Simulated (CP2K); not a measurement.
# BLYP-D3(BJ)/DZVP-MOLOPT-SR-GTH (core potential) run of C2H6Si (vinylsilane)

What is the energy change on altering one bond length of C2H6Si (vinylsilane) at BLYP-D3(BJ)/DZVP-MOLOPT-SR-GTH (core potential)? 

The calculation is run with CP2K 2026.2.

2 further runs of the same task are left out: 2 set aside as unsound or not needed. Runs told in other sessions of the task aren't counted.

**1. The structure to begin with**

The species is C2H6Si (9 atoms), meant as a singlet with charge 0. SMILES: `C=C[SiH3]`. Geometry: relaxed at PBE0-D4/def2-TZVP.

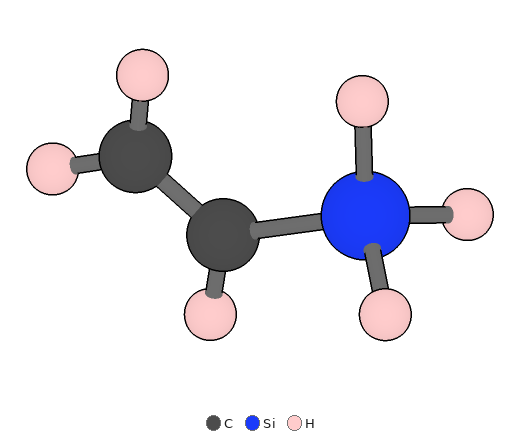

Viewed from a chosen angle; carbon dark grey, silicon blue, hydrogen pink.

**2. A single-point energy at BLYP-D3(BJ)/DZVP-MOLOPT-SR-GTH (core potential)**

gas.inp reads:

```
&GLOBAL
   PROJECT gas
   RUN_TYPE ENERGY
   PRINT_LEVEL MEDIUM
&END GLOBAL

&FORCE_EVAL
   METHOD QS
   &DFT
      BASIS_SET_FILE_NAME BASIS_MOLOPT
      POTENTIAL_FILE_NAME GTH_POTENTIALS
      &QS
         METHOD GPW
         EPS_DEFAULT 1.0E-10
      &END QS
      &MGRID
         CUTOFF 400
         REL_CUTOFF 50
         NGRIDS 4
      &END MGRID
      &POISSON
         PERIODIC NONE
         POISSON_SOLVER MULTIPOLE
      &END POISSON
      &SCF
         SCF_GUESS ATOMIC
         EPS_SCF 1.0E-06
         MAX_SCF 150
         ADDED_MOS 10
         &DIAGONALIZATION
            ALGORITHM STANDARD
         &END DIAGONALIZATION
         &MIXING
            METHOD BROYDEN_MIXING
            ALPHA 0.3
            NBUFFER 8
         &END MIXING
      &END SCF
      &XC
         &XC_FUNCTIONAL BLYP
         &END XC_FUNCTIONAL
         &VDW_POTENTIAL
            POTENTIAL_TYPE PAIR_POTENTIAL
            &PAIR_POTENTIAL
               TYPE DFTD3(BJ)
               PARAMETER_FILE_NAME dftd3.dat
               REFERENCE_FUNCTIONAL BLYP
               R_CUTOFF 15
            &END PAIR_POTENTIAL
         &END VDW_POTENTIAL
      &END XC
      &PRINT
         &MOMENTS
            PERIODIC F
            REFERENCE COM
            MAX_MOMENT 1
         &END MOMENTS
         &MO ON
            ENERGIES T
            OCCUPATION_NUMBERS T
            NDIGITS 6
            &EACH
               QS_SCF 0
            &END EACH
            ADD_LAST NUMERIC
         &END MO
         &HIRSHFELD OFF
         &END HIRSHFELD
      &END PRINT
   &END DFT
   &SUBSYS
      &CELL
         ABC 10.1 10.8 10.7
         PERIODIC NONE
      &END CELL
      &COORD
         C     -0.713700     0.870200    -1.048300
         C     -0.071300     0.712500     0.105600
         Si     0.560600    -0.932000     0.700100
         H     -0.905700     0.033000    -1.713900
         H     -1.076700     1.838600    -1.381500
         H      0.089400     1.592000     0.727600
         H      2.035800    -0.893900     0.893800
         H      0.223400    -1.972400    -0.307300
         H     -0.053200    -1.294300     2.006700
      &END COORD
      &TOPOLOGY
         &CENTER_COORDINATES
         &END CENTER_COORDINATES
      &END TOPOLOGY
      &KIND C
         BASIS_SET DZVP-MOLOPT-SR-GTH-q4
         POTENTIAL GTH-BLYP-q4
      &END KIND
      &KIND Si
         BASIS_SET DZVP-MOLOPT-SR-GTH-q4
         POTENTIAL GTH-BLYP-q4
      &END KIND
      &KIND H
         BASIS_SET DZVP-MOLOPT-SR-GTH-q1
         POTENTIAL GTH-BLYP-q1
      &END KIND
   &END SUBSYS
&END FORCE_EVAL
```

On the command line:

```bash
$ OMP_NUM_THREADS=1 cp2k.psmp -i gas.inp -o gas.out
```

The program printed:

```text
CP2K| version string:                                       CP2K version 2026.2
[...]
 GLOBAL| Method name                                                        CP2K
[...]
 GLOBAL| Run type                                                         ENERGY
[...]
 DFT| Spin restricted Kohn-Sham (RKS) calculation                            RKS
 DFT| Multiplicity                                                             1
[...]
 DFT| Charge                                                                   0
[...]
 FUNCTIONAL| BECKE88:
 FUNCTIONAL| LYP:
[...]
 QS| Method:                                                                 GPW
[...]
 QS| Density cutoff [a.u.]:                                                200.0
[...]
 QS| Relative density cutoff [a.u.]:                                        25.0
[...]
                             - Atoms:                                          9
[...]
                             - Spherical basis functions:                     69
[...]
 Number of electrons:                                                         18
[...]
     1 NoMix/Diag. 0.30E+00    2.0     1.22817266       -17.7500272036 -1.78E+01
[...]
    18 Broy./Diag. 0.30E+00    2.5     0.00000046       -18.7575403285 -5.00E-07
  *** SCF run converged in    18 steps ***
[...]
  Overlap energy of the core charge distribution:               0.00000193951025
  Self energy of the core charge distribution:                -45.42281429683207
  Core Hamiltonian energy:                                     13.56783143795337
  Hartree energy:                                              19.83525676570781
  Exchange-correlation energy:                                 -6.72519322269687
  Dispersion energy:                                           -0.01262295209812
  Total energy:                                               -18.75754032845563
[...]
                     Mulliken Population Analysis
 #  Atom  Element  Kind  Atomic population                           Net charge
       1     C        1          4.080802                             -0.080802
       2     C        1          4.125934                             -0.125934
       3     Si       2          4.027359                             -0.027359
       4     H        3          0.958006                              0.041994
       5     H        3          0.954163                              0.045837
       6     H        3          0.949638                              0.050362
       7     H        3          0.966816                              0.033184
       8     H        3          0.970116                              0.029884
       9     H        3          0.967167                              0.032833
 # Total charge                             18.000000                  0.000000
[...]
  Dipole moment [Debye]
    X= -0.2287875E+00 Y=  0.4939967E+00 Z= -0.2618566E+00  Total=      0.6041070
 ENERGY| Total FORCE_EVAL ( QS ) energy [hartree]            -18.757540328455629
[...]
```

It took 47 s on 1 thread of AMD EPYC 7B13 (Zen 3), shared host; peak memory 1.7 GiB.

**3. The distorted shape at the same level**

qs.inp reads:

```
&GLOBAL
  PROJECT qs
  RUN_TYPE ENERGY
  PRINT_LEVEL MEDIUM
&END GLOBAL
&FORCE_EVAL
  METHOD QUICKSTEP
  &DFT
    BASIS_SET_FILE_NAME BASIS_MOLOPT
    POTENTIAL_FILE_NAME GTH_POTENTIALS
    CHARGE 0
    MULTIPLICITY 1
    &QS
      METHOD GPW
      EPS_DEFAULT 1.0E-10
    &END QS
    &MGRID
      CUTOFF 400
      REL_CUTOFF 50
      NGRIDS 4
    &END MGRID
    &POISSON
      PERIODIC NONE
      POISSON_SOLVER MULTIPOLE
    &END POISSON
    &SCF
      SCF_GUESS ATOMIC
      EPS_SCF 1.0E-06
      MAX_SCF 100
      ADDED_MOS 3
      &DIAGONALIZATION
        ALGORITHM STANDARD
      &END DIAGONALIZATION
      &MIXING
        METHOD PULAY_MIXING
        ALPHA 0.4
        NBUFFER 8
      &END MIXING
    &END SCF
    &XC
      &XC_FUNCTIONAL BLYP
      &END XC_FUNCTIONAL
      &VDW_POTENTIAL
        POTENTIAL_TYPE PAIR_POTENTIAL
        &PAIR_POTENTIAL
          TYPE DFTD3(BJ)
          PARAMETER_FILE_NAME dftd3.dat
          REFERENCE_FUNCTIONAL BLYP
          R_CUTOFF 15
        &END PAIR_POTENTIAL
      &END VDW_POTENTIAL
    &END XC
    &PRINT
      &MOMENTS
        PERIODIC F
        REFERENCE COM
        MAX_MOMENT 1
      &END MOMENTS
      &MO ON
        ENERGIES T
        OCCUPATION_NUMBERS T
        NDIGITS 6
        &EACH
          QS_SCF 0
        &END EACH
        ADD_LAST NUMERIC
      &END MO
      &HIRSHFELD OFF
      &END HIRSHFELD
    &END PRINT
  &END DFT
  &SUBSYS
    &CELL
      ABC [angstrom] 10.1 11.1 10.7
      PERIODIC NONE
    &END CELL
    &COORD
      C     -0.612545     1.182305    -0.746095
      C      0.029855     1.024605     0.407805
      Si     0.661755    -0.619895     1.002305
      H     -0.804545     0.345105    -1.411695
      H     -0.975545     2.150705    -1.079295
      H      0.190555     1.904105     1.029805
      H      2.136955    -0.581795     1.196005
      H      0.223400    -1.972400    -0.307300
      H      0.047955    -0.982195     2.308905
    &END COORD
    &TOPOLOGY
      &CENTER_COORDINATES
      &END CENTER_COORDINATES
    &END TOPOLOGY
    &KIND C
      BASIS_SET DZVP-MOLOPT-SR-GTH-q4
      POTENTIAL GTH-BLYP-q4
    &END KIND
    &KIND Si
      BASIS_SET DZVP-MOLOPT-SR-GTH-q4
      POTENTIAL GTH-BLYP-q4
    &END KIND
    &KIND H
      BASIS_SET DZVP-MOLOPT-SR-GTH-q1
      POTENTIAL GTH-BLYP-q1
    &END KIND
  &END SUBSYS
&END FORCE_EVAL
```

On the command line:

```bash
$ OMP_NUM_THREADS=1 cp2k.psmp -i qs.inp -o qs.out
```

The program printed, cut to the lines that bear on the results:

```text
CP2K| version string:                                       CP2K version 2026.2
[...]
 GLOBAL| Method name                                                        CP2K
[...]
 GLOBAL| Run type                                                         ENERGY
[...]
 DFT| Spin restricted Kohn-Sham (RKS) calculation                            RKS
 DFT| Multiplicity                                                             1
[...]
 DFT| Charge                                                                   0
[...]
 FUNCTIONAL| BECKE88:
 FUNCTIONAL| LYP:
[...]
 QS| Method:                                                                 GPW
[...]
 QS| Density cutoff [a.u.]:                                                200.0
[...]
 QS| Relative density cutoff [a.u.]:                                        25.0
[...]
                             - Atoms:                                          9
[...]
                             - Spherical basis functions:                     69
[...]
 Number of electrons:                                                         18
[...]
     1 NoMix/Diag. 0.40E+00    2.2     1.11197164       -17.7117183068 -1.77E+01
[...]
    14 Pulay/Diag. 0.40E+00    2.0     0.00000071       -18.7183674773 -2.68E-06
  *** SCF run converged in    14 steps ***
[...]
  Overlap energy of the core charge distribution:               0.00000193081382
  Self energy of the core charge distribution:                -45.42281429683207
  Core Hamiltonian energy:                                     13.43085942828672
  Hartree energy:                                              19.94417543169351
  Exchange-correlation energy:                                 -6.65657460340289
  Dispersion energy:                                           -0.01401536781914
  Total energy:                                               -18.71836747726005
[...]
                     Mulliken Population Analysis
 #  Atom  Element  Kind  Atomic population                           Net charge
       1     C        1          4.075927                             -0.075927
       2     C        1          4.116397                             -0.116397
       3     Si       2          4.137888                             -0.137888
[...]
  Dipole moment [Debye]
    X= -0.2341520E+00 Y=  0.6704137E+00 Z= -0.2104828E+00  Total=      0.7406650
 ENERGY| Total FORCE_EVAL ( QS ) energy [hartree]            -18.718367477260049
[...]
```

Run time: 35 s. Hardware: 1 thread of AMD EPYC 7B13 (Zen 3), shared host; peak memory 1.6 GiB.

**4. What came out**

At BLYP-D3(BJ)/DZVP-MOLOPT-SR-GTH (core potential):

| quantity | value |
| --- | --- |
| first shape: total energy | -18.75754 Eh |
| first shape: dipole moment | 0.60 D |
| first shape: HOMO energy | -6.50 eV |
| first shape: LUMO energy | -1.03 eV |
| first shape: HOMO–LUMO gap | 5.48 eV |
| first shape: dispersion energy | -33.14 kJ/mol |
| distorted shape: total energy | -18.71837 Eh |
| distorted shape: dipole moment | 0.74 D |
| distorted shape: HOMO energy | -6.57 eV |
| distorted shape: LUMO energy | -1.09 eV |
| distorted shape: HOMO–LUMO gap | 5.48 eV |
| distorted shape: dispersion energy | -36.80 kJ/mol |
| energy change with the Si3–H8 bond stretched from 1.487 to 1.933 Å | 1.066 eV |

With the Si3–H8 bond stretched from 1.487 to 1.933 Å the energy rises by 1.07 eV (103 kJ/mol). The first shape isn't relaxed at this level, so the change isn't measured from a minimum.
